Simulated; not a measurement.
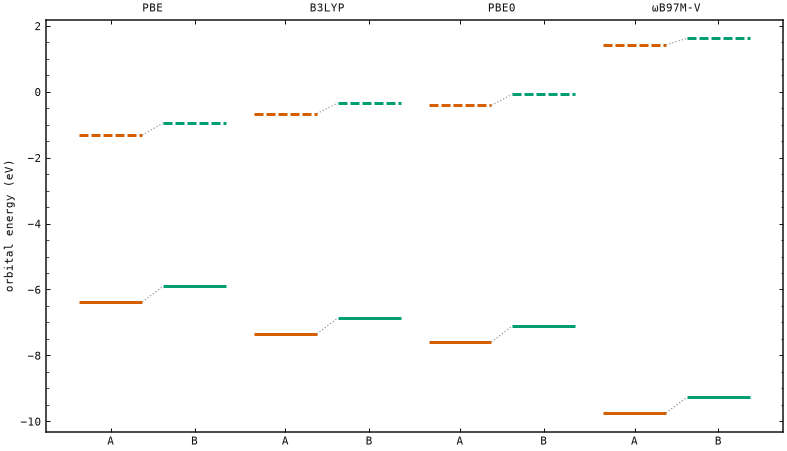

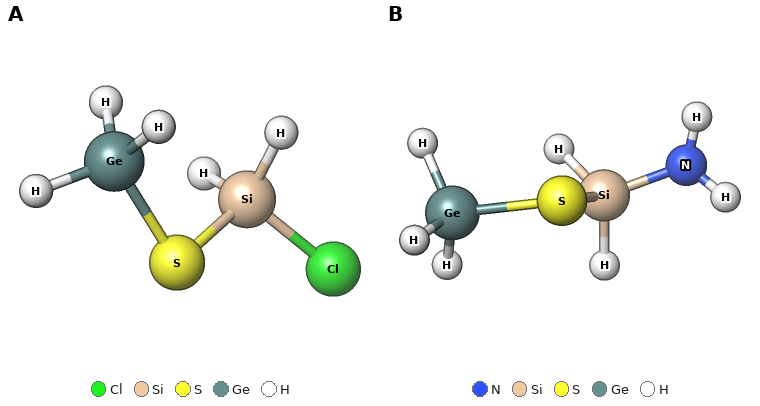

One change: A, GeSiH₅SCl (SMILES Cl[SiH2][S][GeH3]), becomes B, GeSiNH₇S (SMILES N[SiH2][S][GeH3]). Cl on Si is replaced by NH₂. HOMO (solid) and LUMO (dashed) computed in def2-TZVPP at PBE0-D4/def2-TZVP geometries, both minima by their frequencies, gas phase. Empty levels above zero depend strongly on the basis.

**What does the change do to HOMO and LUMO?**

PBE: the HOMO rises by 0.48 eV, the LUMO rises by 0.37 eV, and the separation goes from 5.06 to 4.95 eV. B3LYP: the HOMO rises by 0.47 eV, the LUMO rises by 0.32 eV, and the separation goes from 6.68 to 6.53 eV. PBE0: the HOMO rises by 0.48 eV, the LUMO rises by 0.34 eV, and the separation goes from 7.18 to 7.04 eV. ωB97M-V: the HOMO rises by 0.47 eV, the LUMO rises by 0.19 eV, and the separation goes from 11.17 to 10.89 eV.

**Do the functionals agree on the effect?**

They agree on the direction for both levels; the HOMO shift lies between 0.47 and 0.48 eV and the LUMO shift between 0.19 and 0.37 eV, while the separations themselves differ by up to 6.1 eV between functionals.

Caveats: one conformer of each flexible molecule.
